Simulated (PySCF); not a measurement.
**Run report: HCl, geometry relaxation**

- system: HCl
- method: RKS PBE0-D4/def2-TZVP, density fitting (PySCF 2.14.0)

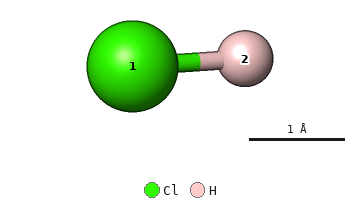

Fig. 1: The structure as given in the input (ball-and-stick view, seen at a tilt; atoms are numbered from 1 in the order of the input).

The input:
```python
import json, numpy as np
from pyscf import gto, scf, dft, mp, cc
EV, BOHR = 27.211386245988, 0.529177210903
mol = gto.M(atom="""
Cl 1.539967 -2.271331 1.169134
H 0.649674 -1.394546 0.829263
""", basis="def2-tzvp", charge=0, spin=0, max_memory=8670, verbose=0)
def mean_field(mol, dm=None):
    mf = dft.RKS(mol, xc="pbe0").density_fit()
    mf.conv_tol = 1e-9; mf.grids.level = 4
    mf.kernel(dm0=dm)
    if not mf.converged: mf = mf.newton().run(mf.mo_coeff, mf.mo_occ)
    assert mf.converged
    return mf
def d4(mol):
    from pyscf.dispersion.dftd4 import DFTD4Dispersion
    real = gto.M(atom=[(mol.atom_pure_symbol(i), mol.atom_coord(i)) for i in range(2)], unit='B', charge=mol.charge, spin=None, basis='def2-svp', verbose=0)
    r = DFTD4Dispersion(real, xc="pbe0", atm=True).get_dispersion(grad=True); return r["energy"], r["gradient"]
def energy_and_gradient(mol, dm=None):
    mf = mean_field(mol, dm); e, g = d4(mol)
    return mf, (mf.e_tot + e) * EV, (mf.nuc_grad_method().kernel()[:2] + g) * EV / BOHR
out = {}
# rational-function steps on a BFGS-updated Hessian; the first Hessian (eV/A^2) comes from GFN2-xTB
H = np.load("h0.npy"); x = mol.atom_coords(unit="A").ravel(); dm = old = None; trust = 0.2; steps = []
for it in range(90):
    mol.set_geom_(x.reshape(-1, 3), unit="A"); mf, e, g = energy_and_gradient(mol, dm); g = g.ravel(); dm = mf.make_rdm1()
    print(f"relax step {it + 1}: E = {e:.6f} eV, largest force component {abs(g).max():.4f} eV/A", flush=True); steps.append([e, x.reshape(-1, 3).tolist(), (-g).reshape(-1, 3).tolist()])
    if abs(g).max() < 0.008: out['converged'] = True; break
    if old is not None:
        s, z = x - old[0], g - old[1]
        if s @ z > 1e-8: H = H + np.outer(z, z) / (s @ z) - np.outer(H @ s, H @ s) / (s @ H @ s)
        trust = max(0.03, trust / 2) if e > old[2] + 1e-4 else min(0.35, trust * 1.3)
    w, V = np.linalg.eigh(H); w = np.maximum(abs(w), 0.08); f = V.T @ g; M = np.diag(np.append(w, 0.0)); M[-1, :-1] = M[:-1, -1] = f
    dx = V @ (-f / (w - np.linalg.eigvalsh(M)[0])); big = np.linalg.norm(dx.reshape(-1, 3), axis=1).max(); dx *= min(1, trust / big)
    old = (x, g, e); x = x + dx
out.update(energy=e, forces=steps[-1][2], positions=steps[-1][1], steps=steps)
out['s2'] = mf.spin_square()[0]; out['nelec'] = mol.nelec
print(f"Total energy {out['energy']:.6f} eV, <S^2> {out['s2']:.4f}")
json.dump(out, open("out.json", "w"), default=float)
```

Run as:
```bash
OMP_NUM_THREADS=4 python run.py
```

Log:
```
relax step 1: E = -12535.317500 eV, largest force component 0.3425 eV/A
relax step 2: E = -12535.320439 eV, largest force component 0.1882 eV/A
relax step 3: E = -12535.321561 eV, largest force component 0.0081 eV/A
relax step 4: E = -12535.321563 eV, largest force component 0.0002 eV/A
```

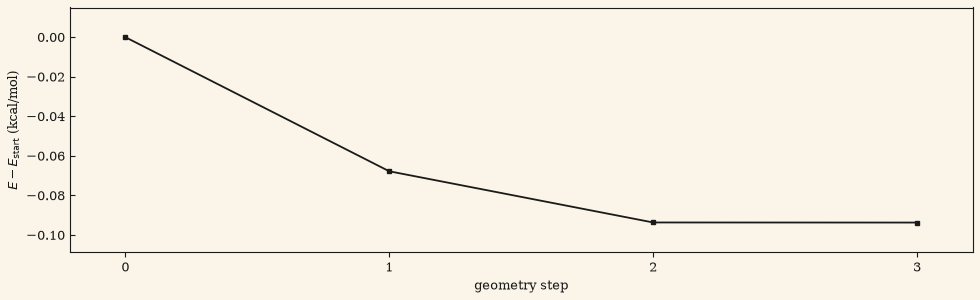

Fig. 2: Progress of the relaxation, step by step (the first geometry is step 0 here and step 1 in the log). The largest moves after the best rigid fit, 0.008 Å, are those of Cl1 and H2. By element the largest moves are Cl 0.008 Å, H 0.008 Å. Among the contacts that change: Cl1–H2 1.295 → 1.279 Å. Over 3 geometry steps the energy falls by 0.09 kcal/mol. The largest force component goes from 0.34 to 0.00018 eV/Å. (Atoms are counted from 1 in the order of the input.)

```
Total energy -12535.321563 eV, <S^2> 0.0000
```

Trajectory as extended XYZ (Å, eV, eV/Å), 4 frames, from step=1 to step=4:
```
2
Properties=species:S:1:pos:R:3:forces:R:3 step=1 energy=-12535.31750
Cl    1.5400   -2.2713    1.1691   -0.3424   0.3373  -0.1307
H     0.6497   -1.3945    0.8293    0.3425  -0.3373   0.1307
2
Properties=species:S:1:pos:R:3:forces:R:3 step=2 energy=-12535.32044
Cl    1.5316   -2.2631    1.1659    0.1882  -0.1854   0.0719
H     0.6581   -1.4028    0.8324   -0.1882   0.1854  -0.0719
2
Properties=species:S:1:pos:R:3:forces:R:3 step=3 energy=-12535.32156
Cl    1.5346   -2.2660    1.1671   -0.0081   0.0080  -0.0031
H     0.6551   -1.3999    0.8313    0.0081  -0.0080   0.0031
2
Properties=species:S:1:pos:R:3:forces:R:3 step=4 energy=-12535.32156
Cl    1.5345   -2.2659    1.1671   -0.0002   0.0002  -0.0001
H     0.6553   -1.4000    0.8313    0.0002  -0.0002   0.0001
```

Summary:

```csv
quantity,value
outcome,converged
total energy,−12535.3216 eV
largest force (length of the vector) at the end,under 0.001 eV/Å
hardware,"4 threads of Intel Xeon @ 2.50GHz, 180 GiB of memory available, shared host"
wall time,5.5 s (CPU time 15 s)
peak memory,0.35 GiB
```
